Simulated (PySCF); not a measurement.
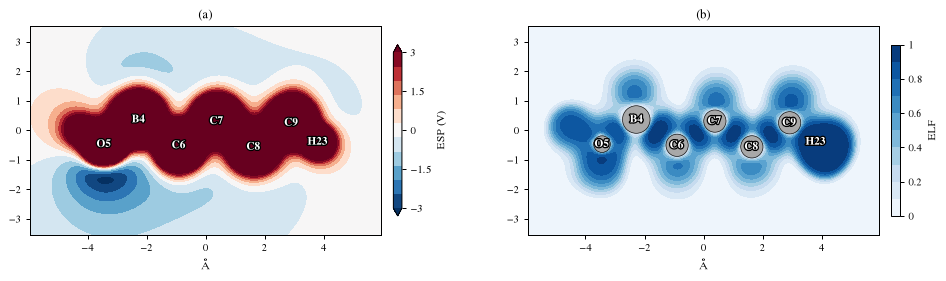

Figure 1: C$_{6}$H$_{14}$BNO. (a) electrostatic potential; (b) electron localisation function on the plane of atoms O5, B4 and C6. Grey discs cover the atomic cores in the ELF map.

Geometry: GFN2-xTB.

These are results of PBE0/pcSseg-1, SCF density, gas phase, non-relativistic (PySCF), not measurements.

```yaml
atoms:
  - { symbol: C, position_ang: [3.3822, 1.5823, -0.2161] }
  - { symbol: C, position_ang: [2.5451, 0.4717, -0.5457] }
  - { symbol: N, position_ang: [1.8647, -0.4119, -0.8171] }
  - { symbol: B, position_ang: [1.0150, -1.7328, -0.5307] }
  - { symbol: O, position_ang: [1.9144, -2.5473, 0.2255] }
  - { symbol: C, position_ang: [-0.2057, -1.1488, 0.3886] }
  - { symbol: C, position_ang: [-1.1344, -0.1674, -0.3204] }
  - { symbol: C, position_ang: [-2.2823, 0.2923, 0.5777] }
  - { symbol: C, position_ang: [-3.2102, 1.2753, -0.1263] }
  - { symbol: H, position_ang: [3.2238, 2.3892, -0.9312] }
  - { symbol: H, position_ang: [4.4266, 1.2728, -0.2476] }
  - { symbol: H, position_ang: [3.1409, 1.9348, 0.7869] }
  - { symbol: H, position_ang: [0.6995, -2.1276, -1.6114] }
  - { symbol: H, position_ang: [2.3803, -3.1789, -0.3179] }
  - { symbol: H, position_ang: [0.1931, -0.6816, 1.2918] }
  - { symbol: H, position_ang: [-0.7922, -2.0080, 0.7191] }
  - { symbol: H, position_ang: [-0.5664, 0.7080, -0.6499] }
  - { symbol: H, position_ang: [-1.5438, -0.6429, -1.2143] }
  - { symbol: H, position_ang: [-2.8572, -0.5793, 0.8984] }
  - { symbol: H, position_ang: [-1.8706, 0.7622, 1.4747] }
  - { symbol: H, position_ang: [-2.6644, 2.1657, -0.4330] }
  - { symbol: H, position_ang: [-3.6432, 0.8197, -1.0142] }
  - { symbol: H, position_ang: [-4.0200, 1.5795, 0.5338] }
```

What does the map show?

The plane passes through B, O, C and H nuclei. B–O (1.43 Å): the ELF peaks at about 0.90 between the atoms, as expected for a shared but strongly polarised pair. C–B (1.64 Å): the ELF peaks at about 1 between the atoms; a covalent bond. C–C (1.52 Å): the ELF peaks at about 0.95 between the atoms, as expected for a shared electron pair. The ELF also peaks beside O5, away from the bonds: lone-pair regions. Outside the dense part of the molecule the potential is most negative (−3.2 V) near O5.

The PBE0/pcSseg-1 NMR shielding run behind this (23 atoms in its input) took 95 s on one thread of Arm Neoverse N1, with a peak memory of 1.1 GiB. The host was shared, so the time is rough.
